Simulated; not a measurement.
## CdHg$_{3}$O$_{4}$: single-point calculation

CdHg$_{3}$O$_{4}$ (8 atoms in the cell), computed with DFT PBE, scalar-relativistic, plane waves, PAW, no spin polarisation.

The structure was made by a generator, so it may or may not be a known phase. Figures and captions count atoms from 1; the log counts them from 0 in places.

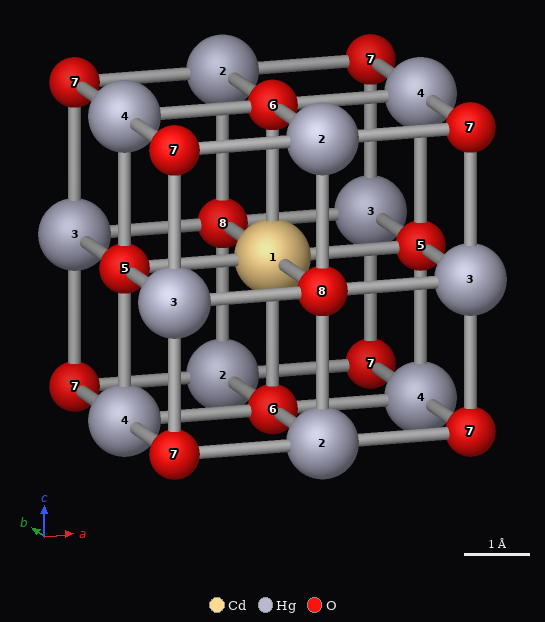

Figure 1. The structure as given in the input (ball-and-stick view of the cell of the calculation, seen slightly off an axis; atoms are numbered from 1 in the order of the input).

The input:
```yaml
crystal:
  lattice:
    - [4.8373629488, 0.0, 0.0]
    - [0.0, 4.8373629488, 0.0]
    - [0.0, 0.0, 4.8373629488]
  atoms:
    - { symbol: Cd, position: [0.5, 0.5, 0.5] }
    - { symbol: Hg, position: [0.5, 0.0, 0.0] }
    - { symbol: Hg, position: [0.0, 0.0, 0.5] }
    - { symbol: Hg, position: [0.0, 0.5, 0.0] }
    - { symbol: O, position: [0.0, 0.5, 0.5] }
    - { symbol: O, position: [0.5, 0.5, 0.0] }
    - { symbol: O, position: [0.0, 0.0, 0.0] }
    - { symbol: O, position: [0.5, 0.0, 0.5] }
basis:
  ecutwfc: 420
kpoints:
  mp_grid: { grid: [8, 8, 8] }
hamiltonian:
  xc: pbe
scf:
  occupations: { method: gaussian, width: 0.1 }
output:
  forces: true
  stress: true
  eigenvalues: true
  write_density: true
  write_potential: true
  elf: true
  volumetric_format: npy
```

Machine: 1 thread of Arm Neoverse V1, 24 GiB of memory available, shared host.

Run as:
```bash
dft run input.yaml --threads 1 --pin off --max-ram 2560MiB --backend cpu --events-out ev --progress --plain --runs-dir out
```

The program's output:
```
Engine: dft, aarch64-unknown-linux-gnu
Pseudopotentials: kind: paw
Pseudopotential: Cd, paw, valence charge 20, recommended cutoff 420 eV (normal), Cd.paw
Pseudopotential: Hg, paw, valence charge 20, recommended cutoff 420 eV (normal), Hg.paw
Pseudopotential: O, paw, valence charge 6, recommended cutoff 420 eV (normal), O.paw
Functional definition: PBE
  parameter kappa = 0.804
  parameter beta = 0.06672455060314922
  exchange = pbe_x(kappa = kappa, mu = beta*pi^2/3)
  correlation = pbe_c(beta = beta)
Crystal: 8 atoms, lattice volume = 113.195 Å³
Basis set: ecut = 420 eV, 2205 PW (Γ), exchange–correlation on 72×72×72 points (8 copies of the dense FFT grid, shifted against one another)
Bands: 63, of which v1, the nominal top of the filled ones, is band 52 counted from 1 (51 counted from 0)
Symmetry: 48 space group operations
Space group: Pm-3m (ITA 221), of the structure as read, at distance tolerance 4.8e-5 Å
k-points: 35 of 512
Non-local potential: Cd, projectors of the file, l = 0: 3, l = 1: 2, l = 2: 2, l = 3: 1
Non-local potential: Hg, projectors of the file, l = 0: 3, l = 1: 2, l = 2: 2, l = 3: 1
Non-local potential: O, projectors of the file, l = 0: 2, l = 1: 2, l = 2: 1
PAW form: soft (Blöchl's): semilocal exchange-correlation on the pseudo side does not see the compensation charge
PAW one-centre angular grid: Cd, 590 points (default); XC on 64 Gauss nodes
PAW one-centre angular grid: Hg, 590 points (default); XC on 64 Gauss nodes
PAW one-centre angular grid: O, 110 points (default); XC on 64 Gauss nodes
Initial density: superposition of atomic densities (neutral atoms: chi_scale 0, normalization atom), corrected by the library's trained network
Initial wavefunctions: pseudopotential atomic-orbital guess
Functional: x = pbe(κ = 0.804, μ = 0.2195149727645171), c = pbe(β = 0.06672455060314922)
SCF iter   1: F=—  HF=-51957.349099 eV  |F-HF|=—  |Δ(HF+E_count)|=         —  Δρ=2.72e-3  dr2=1.05e-2  ethr=1.77e-3  ⟨swp⟩=5.2  Hψ=7233  notcnv=0  defer=31
preconditioner: auto → Kerker (q_TF=auto, 2.690 Å⁻¹)  [metal: Δε(μ)=0.019 eV  Ē_g=12.392 eV  σ=0.100 eV  W_gap=0.11  n_scr=32 (ndim 8)  ℏωp=29.6 eV  f_vac=0.001  D(μ)=1.47/eV (n_scr^D=6)]
SCF iter   2: F=—  HF=-51957.350581 eV  |F-HF|=—  |Δ(HF+E_count)|=   1.48e-3  Δρ=1.32e-3  dr2=3.46e-3  ethr=1.01e-5  ⟨swp⟩=2.6  Hψ=3585  notcnv=0  defer=41
SCF iter   3: F=—  HF=-51957.350321 eV  |F-HF|=—  |Δ(HF+E_count)|=   2.60e-4  Δρ=3.21e-4  dr2=4.32e-4  ethr=3.33e-6  ⟨swp⟩=1.7  Hψ=2103  notcnv=0  defer=41
SCF iter   4: F=—  HF=-51957.350198 eV  |F-HF|=—  |Δ(HF+E_count)|=   1.23e-4  Δρ=1.61e-4  dr2=7.12e-5  ethr=4.15e-7  ⟨swp⟩=2.1  Hψ=2420  notcnv=0  defer=41
SCF iter   5: F=—  HF=-51957.350308 eV  |F-HF|=—  |Δ(HF+E_count)|=   1.11e-4  Δρ=6.28e-5  dr2=9.06e-6  ethr=6.85e-8  ⟨swp⟩=2.4  Hψ=3054  notcnv=0  defer=41
SCF iter   6: F=—  HF=-51957.350306 eV  |F-HF|=—  |Δ(HF+E_count)|=   2.39e-6  Δρ=2.24e-5  dr2=6.79e-7  ethr=8.71e-9  ⟨swp⟩=2.0  Hψ=2986  notcnv=0  defer=41
SCF iter   7: F=-51957.350306 eV  HF=-51957.350306 eV  |F-HF|=2.94e-8  |Δ(HF+E_count)|=   1.51e-7  Δρ=6.59e-6  dr2=3.87e-8  ethr=9.62e-11  ⟨swp⟩=12.3  Hψ=14717  notcnv=0
SCF 1 converged in 7 iterations: F = -51957.350306 eV  dr2 = 3.87e-8
  greatest PAW one-centre occupation: 1.000 electrons in one spin orbital (limit 2), on the Hg atom at site 2 (counted from 0), in its partial waves of l = 0
SCF converged after 7 iterations
Free energy (F): -51957.350306 eV
Harris-Foulkes:  -51957.350306 eV  (|F-HF|=2.94e-8)
Internal energy: -51957.343053 eV  (E = F + TS)
E sigma→0 (E₀):  -51957.346679 eV
Entropy (-TS):   -0.007253 eV (-0.907 meV/atom)
Fermi energy:    13.093923 eV
--- Per-component energies (eV) ---
  E_band       = -1444.961503
  E_kinetic    = 3004.796462
  E_local      = -11042.998381  (includes V_loc(G=0)·N_el)
  E_nonlocal   = 455.131914
  E_hartree    = 4760.606067
  E_xc         = -1127.546695
  E_vxc        = -1377.963433  (∫ρ·V_xc dr)
  E_paw        = -34549.220942  (= ΣΔE_a)
  E_vpaw       = -2005.138824  (= ΣTr[D̂ρ^β])
  E_aug_tail   = 0.011815  (compensation charges beyond the density's cutoff)
  E_ewald      = -13458.123292
  E_smearing   = -0.007253  (= −TS)
  E_closure    = 0.000000  (closes the sum)
  Σ components = -51957.350306   (vs F -51957.350306, Δ=0.00e0)
--- Forces (eV/Å), atoms counted from 1 ---
  atom   1  Cd     0.00000000    -0.00000000     0.00000000
  atom   2  Hg    -0.00000000    -0.00000000    -0.00000000
  atom   3  Hg     0.00000000     0.00000000     0.00000000
  atom   4  Hg     0.00000000    -0.00000000     0.00000000
  atom   5  O      0.00000000     0.00000000     0.00000000
  atom   6  O      0.00000000    -0.00000000    -0.00000000
  atom   7  O     -0.00000000     0.00000000    -0.00000000
  atom   8  O      0.00000000    -0.00000000     0.00000000
  max |Σ_I F_I| component: 1.62e-28 eV/Å
--- Stress (GPa, compression-positive) ---
        3.809184       0.000000       0.000000
        0.000000       3.809184       0.000000
        0.000000       0.000000       3.809184
  P = ⅓ Tr σ = 3.8092 GPa (38.092 kbar)
--- Band table (eV; the first three rows and the last of 35) ---
  k-point 0: bands = ["-100.2186", "-100.2182", "-100.2182", "-88.0010", "-49.0929", "-49.0929", "-49.0929", "-48.7376", "-48.7376", "-48.7376", "-48.7327", "-48.7327", "-48.7327", "-48.7264", "-48.7264", "-48.7264", "-4.6621", "-4.1271", "-4.0641", "-4.0641", "5.8392", "5.8392", "5.8392", "6.2959", "6.2959", "7.0645", "7.0645", "7.0645", "7.8567", "7.8567", "7.8567", "7.9258", "7.9258", "8.1642", "8.3464", "8.3464", "8.3464", "8.3544", "8.3544", "8.4801", "8.5439", "8.5439", "8.5439", "10.2958", "10.2958", "10.2958", "10.2986", "10.2986", "10.2986", "10.7766", "11.1336", "11.1336", "11.1336", "14.0643", "14.0643", "15.5867", "20.4334", "20.4334", "20.4334", "24.5719", "24.5719", "24.5719", "24.9641"]
  k-point 1: bands = ["-100.2186", "-100.2183", "-100.2182", "-88.0010", "-49.0929", "-49.0929", "-49.0929", "-48.7374", "-48.7374", "-48.7372", "-48.7327", "-48.7327", "-48.7327", "-48.7268", "-48.7266", "-48.7266", "-4.6294", "-4.1217", "-4.0647", "-4.0494", "5.8413", "5.8413", "5.8442", "6.1907", "6.2972", "7.0640", "7.0678", "7.0678", "7.6854", "7.7482", "7.7482", "7.8004", "7.8503", "7.8988", "7.9725", "8.1300", "8.1300", "8.2760", "8.3465", "8.4150", "8.8480", "8.8480", "9.0701", "10.1856", "10.2903", "10.2903", "10.3807", "10.3807", "10.4242", "10.4635", "11.1374", "11.1374", "12.0218", "14.3303", "14.3708", "15.7857", "20.4392", "20.4599", "20.4599", "23.5631", "23.5631", "24.5952", "24.6880"]
  k-point 2: bands = ["-100.2186", "-100.2183", "-100.2182", "-88.0010", "-49.0929", "-49.0929", "-49.0929", "-48.7368", "-48.7368", "-48.7362", "-48.7329", "-48.7329", "-48.7327", "-48.7279", "-48.7270", "-48.7270", "-4.5401", "-4.1308", "-4.0533", "-4.0133", "5.8472", "5.8472", "5.8562", "5.9512", "6.3006", "7.0628", "7.0760", "7.0760", "7.1176", "7.2701", "7.4027", "7.5422", "7.5422", "7.8349", "7.9085", "7.9085", "7.9538", "8.2420", "8.3466", "8.4080", "9.2545", "9.2545", "9.4422", "9.8431", "10.2552", "10.2552", "10.5724", "10.5807", "10.5807", "10.6964", "11.1379", "11.1379", "13.2169", "14.9706", "15.1641", "16.3001", "20.5540", "20.5540", "20.5566", "22.5398", "22.5398", "23.9718", "24.0491"]
  k-point 34: bands = ["-100.2184", "-100.2184", "-100.2184", "-88.0010", "-49.0929", "-49.0929", "-49.0929", "-48.7393", "-48.7377", "-48.7377", "-48.7377", "-48.7288", "-48.7288", "-48.7288", "-48.7258", "-48.7258", "-4.0010", "-3.9189", "-3.9189", "-3.9189", "5.2400", "5.2400", "5.2400", "5.4473", "5.4473", "5.8750", "6.2043", "6.2043", "6.2043", "6.4455", "6.4455", "6.4455", "7.1139", "7.1139", "7.1139", "7.9202", "7.9202", "8.1364", "8.1364", "8.1364", "9.2064", "9.2064", "9.2064", "9.8136", "12.3390", "12.3390", "13.0834", "13.0834", "13.0834", "13.1444", "13.1444", "13.1444", "16.7457", "16.7520", "16.7520", "16.7520", "17.9748", "17.9748", "17.9748", "19.0871", "23.8314", "23.8314", "23.8314"]
```

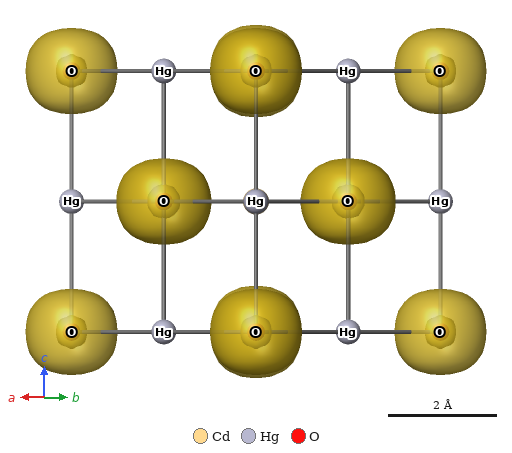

Figure 2. Isosurface of the electron localisation function at 0.65 (yellow), seen along [110]. Only the valence region is drawn (cores and ρ < 0.01 e/Å³ removed). Sticks mark near contacts. The outline is the cell set on symmetry axes. Values along the shortest contacts: Cd–O (2.42 Å): the ELF peaks at about 0.85 in the valence shell of O, 0.6 Å from its nucleus, and drops to about 0.10 between the two atoms (a polar contact without a shared pair, in a metal). Hg–O (2.42 Å): the ELF is about 0.15 at the midpoint (no shared pair; the contact is polar). The fields are those of the smooth PAW valence density.

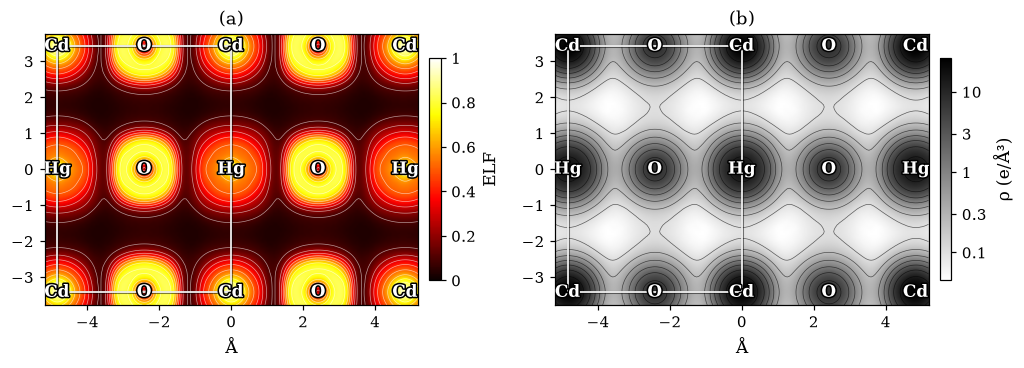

Figure 3. (a) electron localisation function; (b) valence pseudo-density on the (011) plane of the conventional cell. Cd–O (2.42 Å): ρ is about 0.3 e/Å³ halfway; the ELF peaks at about 0.85 in the valence shell of O, 0.6 Å from its nucleus, and drops to about 0.10 between the two atoms (a polar contact without a shared pair, in a metal). Hg–O (2.42 Å): ρ is about 0.39 e/Å³ halfway; the ELF is about 0.15 at the midpoint; no shared pair; the contact is polar. Away from the nuclei the density in this plane falls to 0.04 e/Å³ at its lowest. The strong features right at Cd and Hg lie inside the PAW spheres (semicore, d or f shells) and say nothing about bonding.

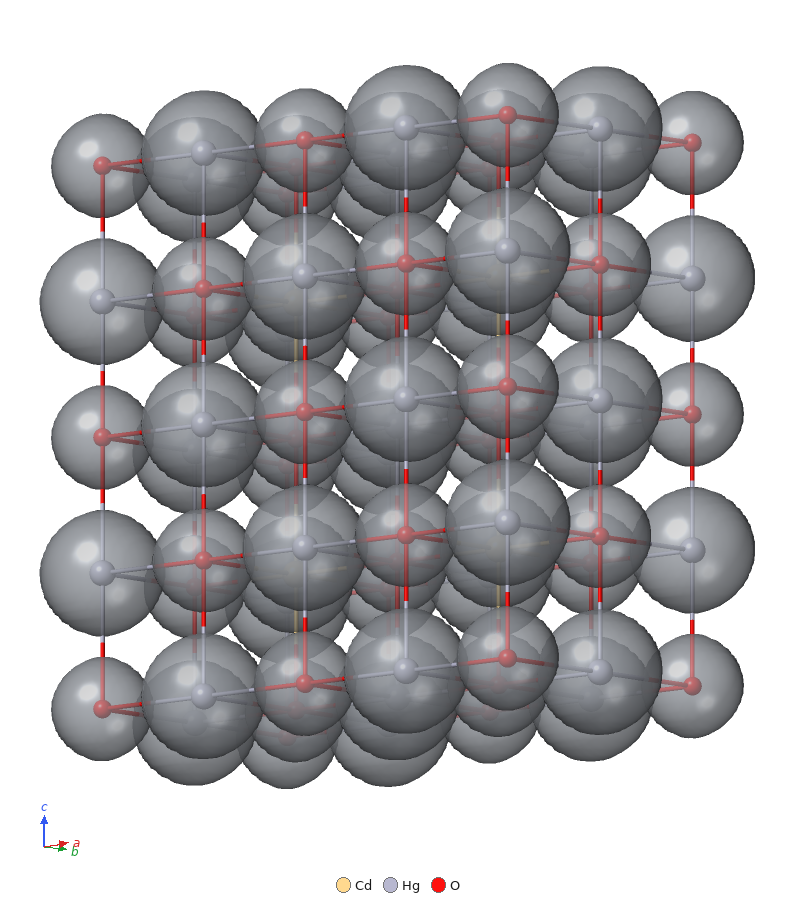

Figure 4. Isosurface of the valence pseudo-density at 0.5 e/Å³ (grey), seen at an oblique angle. Sticks mark near contacts. The outline is the cell set on symmetry axes. At this value the density breaks into separate islands; it holds about 85 % of the electrons treated as valence (semicore included). It is pinched off along the Cd–O (2.42 Å) and Hg–O (2.42 Å) contacts. On the grid the lowest density along these lines, outside the cores, is 0.3 e/Å³ (Cd–O, 2.42 Å) and 0.35 e/Å³ (Hg–O, 2.42 Å).

Results in brief:

| quantity | value |
| --- | --- |
| outcome | converged |
| space group (tolerance 0.01 Å) | Pm-3m (221) |
| electrons treated | 104 |
| free energy | −51957.3503 eV |
| Fermi energy | 13.094 eV |
| gap on the k-point mesh | none (metallic) |
| pressure | 3.81 GPa |
| largest force (length of the vector) | under 0.001 eV/Å |
| wall time | 21 s |
| peak memory | 0.47 GiB |

Remarks:

Spin–orbit coupling is left out, which matters for Hg.
